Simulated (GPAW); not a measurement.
**C2HBClF: property calculation (part 1 of 2)**

- system: C2HBClF, SMILES C#CB(F)Cl
- method: PBE/dzp, scalar-relativistic datasets (GPAW 26.7.0)

The geometry comes from this level: GFN2-xTB.

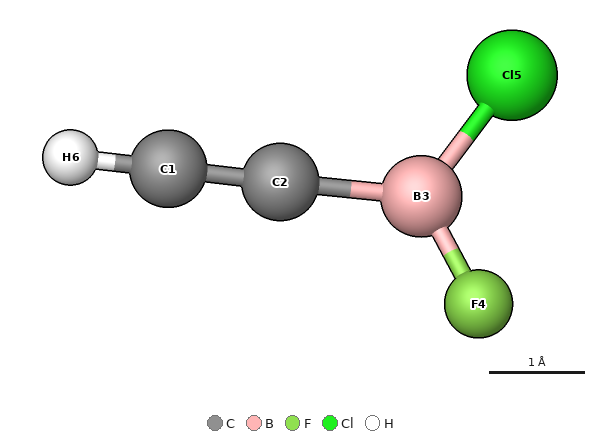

Figure 1. The structure as given in the input (ball-and-stick view, seen at a tilt; atoms are numbered from 1 in the order of the input). Bond lengths as drawn: B–C 1.51 Å, B–Cl 1.71 Å, B–F 1.32 Å, C–C 1.20 Å and C–H 1.05 Å.

**Key numbers**

```csv
quantity,value
outcome,converged
energy relative to the program's reference atoms,−32.4733 eV
basis functions,70
largest force,2.452 eV/Å
HOMO,−7.19 eV
LUMO,−2.51 eV
dipole moment,1.39 D
hardware,"1 thread of Intel Xeon @ 2.90GHz (Ice Lake), 16 GiB of memory available, shared host"
wall time,11 s
peak memory,0.52 GiB
```

**Input file (run.py)**
```python
import numpy as np
from ase.io import read
from ase.units import Debye
from gpaw import GPAW

atoms = read('molecule.xyz')
atoms.center(vacuum=4.5)

calculator = GPAW(mode='lcao', basis='dzp', h=0.2, xc='PBE', maxiter=100, txt='-')
atoms.calc = calculator

energy = atoms.get_potential_energy()
print(f'Energy = {energy:.5f} eV')
forces = atoms.get_forces()
print('Forces (eV/Ang)')
for symbol, f in zip(atoms.symbols, forces):
    print(f'{symbol:2} {f[0]:9.4f} {f[1]:9.4f} {f[2]:9.4f}')
dipole = atoms.get_dipole_moment() / Debye
print(f'Dipole: {np.linalg.norm(dipole):.3f} D')
homo, lumo = calculator.get_homo_lumo()
print(f'HOMO = {homo:.3f} eV')
print(f'LUMO                    {lumo:.3f} eV')
print(f'Gap: {lumo - homo:.3f} eV')
```

**File molecule.xyz**
```
6

C     -0.319120     0.301380     1.587850
C     -0.107350     0.034430     0.433280
B      0.168190    -0.276090    -1.022560
F     -0.198100    -1.434470    -1.546020
Cl     0.959580     0.845430    -2.050420
H     -0.503200     0.529320     2.597870
```

Command:
```bash
OMP_NUM_THREADS=1 python run.py
```

**Output**
```
__  _  _
 | _ |_)|_||  |
 |__||  | ||/\| - 26.7.0

units:  Angstrom and eV
cores:  1
OpenMP: False

Versions:
  Python: 3.12.14
  ASE:    3.29.0
  Numpy:  2.5.5
  Scipy:  1.18.1
  Libxc:  7.0.0

        _gpaw.cpython-312-x86_64-linux-gnu.so

Input parameters:
  mode=LCAO(),
  basis={'default': 'dzp'},
  h=0.2,
  maxiter=100,
  xc=XC(name='PBE')
        .-------------------------.
       /|                         |
      / |                         |
     /  |                         |
    /   |                         |
   /    |                         |
  /     |                         |
 *      |                         |
 |      |                         |
 |      |       H                 |
 |      |        C                |
 |      |                         |
 |      |        C                |
 |      |                         |
 |      |        B  Cl            |
 |      |       F                 |
 |      |                         |
 |      .-------------------------.
 |     /                         /
 |    /                         /
 |   /                         /
 |  /                         /
 | /                         /
 |/                         /
 *-------------------------*

Atoms  # Å, Bohr magnetons
|   | symbol |        x |        y |        z |    initial magnetic moments |
|---|--------|----------|----------|----------|-----------------------------|
| 0 |      C | 4.684080 | 6.235850 | 8.138270 | ( 0.0000,  0.0000,  0.0000) |
| 1 |      C | 4.895850 | 5.968900 | 6.983700 | ( 0.0000,  0.0000,  0.0000) |
| 2 |      B | 5.171390 | 5.658380 | 5.527860 | ( 0.0000,  0.0000,  0.0000) |
| 3 |      F | 4.805100 | 4.500000 | 5.004400 | ( 0.0000,  0.0000,  0.0000) |
| 4 |     Cl | 5.962780 | 6.779900 | 4.500000 | ( 0.0000,  0.0000,  0.0000) |
| 5 |      H | 4.500000 | 6.463790 | 9.148290 | ( 0.0000,  0.0000,  0.0000) |

Unit cell  # Å
| periodic |         x |         y |         z |   lengths |    angles |
|----------|-----------|-----------|-----------|-----------|-----------|
|       no | 10.462780 |  0.000000 |  0.000000 | 10.462780 | 90.000000 |
|       no |  0.000000 | 11.279900 |  0.000000 | 11.279900 | 90.000000 |
|       no |  0.000000 |  0.000000 | 13.648290 | 13.648290 | 90.000000 |

Number of symmetries: 1
Symmetry operations  # r_c * U_cc + t_c -> r_c
|   | kind |            matrix            |
|---|------|------------------------------|
| 0 |  E   |  1, 0, 0,  0, 1, 0,  0, 0, 1 |

BZ-sampling:
  Number of BZ points: 1
  Number of IBZ points: 1

  Monkhorst-Pack size: [1, 1, 1]
  Monkhorst-Pack shift: [0, 0, 0]

K-points  # in reciprocal-cell coordinates
|   |                                coordinates |     weight |
|---|--------------------------------------------|------------|
| 0 | (  0.00000000,   0.00000000,   0.00000000) | 1.00000000 |

basis functions: 70
Spin-components: 1 (collinear spins)
Bands:           20
Projectors:      28
Spin-degeneracy: 2
Datatype:        <class 'float'>

  Storage: CPU
  Wave functions: 11_200 bytes (11_200 per core)

Parallelization:
  kpt:    1
  domain: 1
  band:   1

Density:
  Valence electrons: 26.0
  Components: 1
  Grid points: [52 56 68]
  Charge: 0.0  # |e|

Potential:
  Grid points: [52 56 68]

species:
  C:
    name:    Carbon
    Z:       6.0
    valence: 4
    core:    2
    charge:  0.0  # [|e|]
    file:    C.PBE.gz
    compensation charges:
      type: gauss
      rc: 0.20  # [Å]
      lmax: 2
    cutoffs:
      filter: 1.14  # [Å]
      core: 1.14  # [Å]
    projectors
    | kind |    occ | energy [eV] | rcut [Å] |
    |------|--------|-------------|----------|
    |   2s |  2.000 |     -13.751 |    0.635 |
    |   2p |  2.000 |      -5.284 |    0.635 |
    |    s |        |      13.461 |    0.635 |
    |    p |        |      21.927 |    0.635 |
    |    d |        |       0.000 |    0.635 |

    LCAO basis set for C:
      Name: dzp
      File: C.dzp.basis.gz
      Number of radial functions: 5
      Number of spherical harmonics: 13
        l=0, rc=5.5469 Bohr: 2s-sz confined orbital
        l=1, rc=6.6719 Bohr: 2p-sz confined orbital
        l=0, rc=3.0312 Bohr: 2s-dz split-valence wave
        l=1, rc=3.7500 Bohr: 2p-dz split-valence wave
        l=2, rc=6.6719 Bohr: d-type Gaussian polarization
      Number of RI-basis functions 0

  B:
    name:    Boron
    Z:       5.0
    valence: 3
    core:    2
    charge:  0.0  # [|e|]
    file:    B.PBE.gz
    compensation charges:
      type: gauss
      rc: 0.20  # [Å]
      lmax: 2
    cutoffs:
      filter: 1.14  # [Å]
      core: 1.38  # [Å]
    projectors
    | kind |    occ | energy [eV] | rcut [Å] |
    |------|--------|-------------|----------|
    |   2s |  2.000 |      -9.443 |    0.635 |
    |   2p |  1.000 |      -3.606 |    0.635 |
    |    s |        |      17.768 |    0.635 |
    |    p |        |      23.605 |    0.635 |
    |    d |        |       0.000 |    0.635 |

    LCAO basis set for B:
      Name: dzp
      File: B.dzp.basis.gz
      Number of radial functions: 5
      Number of spherical harmonics: 13
        l=0, rc=6.6719 Bohr: 2s-sz confined orbital
        l=1, rc=8.2188 Bohr: 2p-sz confined orbital
        l=0, rc=3.7500 Bohr: 2s-dz split-valence wave
        l=1, rc=4.6094 Bohr: 2p-dz split-valence wave
        l=2, rc=8.2188 Bohr: d-type Gaussian polarization
      Number of RI-basis functions 0

  F:
    name:    Fluorine
    Z:       9.0
    valence: 7
    core:    2
    charge:  0.0  # [|e|]
    file:    F.PBE.gz
    compensation charges:
      type: gauss
      rc: 0.20  # [Å]
      lmax: 2
    cutoffs:
      filter: 1.14  # [Å]
      core: 0.74  # [Å]
    projectors
    | kind |    occ | energy [eV] | rcut [Å] |
    |------|--------|-------------|----------|
    |   2s |  2.000 |     -29.898 |    0.635 |
    |   2p |  5.000 |     -11.110 |    0.635 |
    |    s |        |      -2.687 |    0.635 |
    |    p |        |      16.102 |    0.635 |
    |    d |        |       0.000 |    0.635 |

    LCAO basis set for F:
      Name: dzp
      File: F.dzp.basis.gz
      Number of radial functions: 5
      Number of spherical harmonics: 13
        l=0, rc=3.8594 Bohr: 2s-sz confined orbital
        l=1, rc=4.8750 Bohr: 2p-sz confined orbital
        l=0, rc=2.0156 Bohr: 2s-dz split-valence wave
        l=1, rc=2.6094 Bohr: 2p-dz split-valence wave
        l=2, rc=4.8750 Bohr: d-type Gaussian polarization
      Number of RI-basis functions 0

  Cl:
    name:    Chlorine
    Z:       17.0
    valence: 7
    core:    10
    charge:  0.0  # [|e|]
    file:    Cl.PBE.gz
    compensation charges:
      type: gauss
      rc: 0.25  # [Å]
      lmax: 2
    cutoffs:
      filter: 1.40  # [Å]
      core: 1.49  # [Å]
    projectors
    | kind |    occ | energy [eV] | rcut [Å] |
    |------|--------|-------------|----------|
    |   3s |  2.000 |     -20.689 |    0.794 |
    |   3p |  5.000 |      -8.594 |    0.794 |
    |    s |        |       6.523 |    0.794 |
    |    p |        |      18.617 |    0.794 |
    |    d |        |       0.000 |    0.794 |

    LCAO basis set for Cl:
      Name: dzp
      File: Cl.dzp.basis.gz
      Number of radial functions: 5
      Number of spherical harmonics: 13
        l=0, rc=5.1719 Bohr: 3s-sz confined orbital
        l=1, rc=6.2656 Bohr: 3p-sz confined orbital
        l=0, rc=2.8281 Bohr: 3s-dz split-valence wave
        l=1, rc=3.5156 Bohr: 3p-dz split-valence wave
        l=2, rc=6.2656 Bohr: d-type Gaussian polarization
      Number of RI-basis functions 0

  H:
    name:    Hydrogen
    Z:       1.0
    valence: 1
    core:    0
    charge:  0.0  # [|e|]
    file:    H.PBE.gz
    compensation charges:
      type: gauss
      rc: 0.15  # [Å]
      lmax: 2
    cutoffs:
      filter: 0.85  # [Å]
      core: 0.53  # [Å]
    projectors
    | kind |    occ | energy [eV] | rcut [Å] |
    |------|--------|-------------|----------|
    |   1s |  1.000 |      -6.494 |    0.476 |
    |    s |        |      20.717 |    0.476 |
    |    p |        |       0.000 |    0.476 |

    LCAO basis set for H:
      Name: dzp
      File: H.dzp.basis.gz
      Number of radial functions: 3
      Number of spherical harmonics: 5
        l=0, rc=6.4219 Bohr: 1s-sz confined orbital
        l=0, rc=3.6094 Bohr: 1s-dz split-valence wave
        l=1, rc=6.4219 Bohr: p-type Gaussian polarization
      Number of RI-basis functions 0

Reference energy: -18006.266141  # eV

eigensolver:
  <gpaw.new.lcao.eigensolver.LCAOEigensolver object at 0x775c8a30b0b0>
density mixing:
  MSR1-Mixer
  Pratt-step length: 0.05
  Maximum mixing coefficient: 0.75
  Old densities: 10
  SVD Regularization: 0.005
  Good broyden scale: 1.0
  Trust region scale: 1.0
  Backstep threshold: 4.0
  History deletion threshold: 6.0
  Fourier metric: weight=20.0, sigma=0.015

occupation numbers:
  # Zero width

FastPoissonSolver using
    Stencil: 6*3+1=19 point O(h^6) finite-difference Laplacian
    FFT axes: []
    FST axes: [np.int64(0), np.int64(1), np.int64(2)]

xc functional:
  name: PBE with 2 nearest neighbor stencil
interpolation: tri-quintic # 5. degree polynomial

        .-------------------------.
       /|                         |
      / |                         |
     /  |                         |
    /   |                         |
   /    |                         |
  /     |                         |
 *      |                         |
 |      |                         |
 |      |       H                 |
 |      |        C                |
 |      |                         |
 |      |        C                |
 |      |                         |
 |      |        B  Cl            |
 |      |       F                 |
 |      |                         |
 |      .-------------------------.
 |     /                         /
 |    /                         /
 |   /                         /
 |  /                         /
 | /                         /
 |/                         /
 *-------------------------*
```
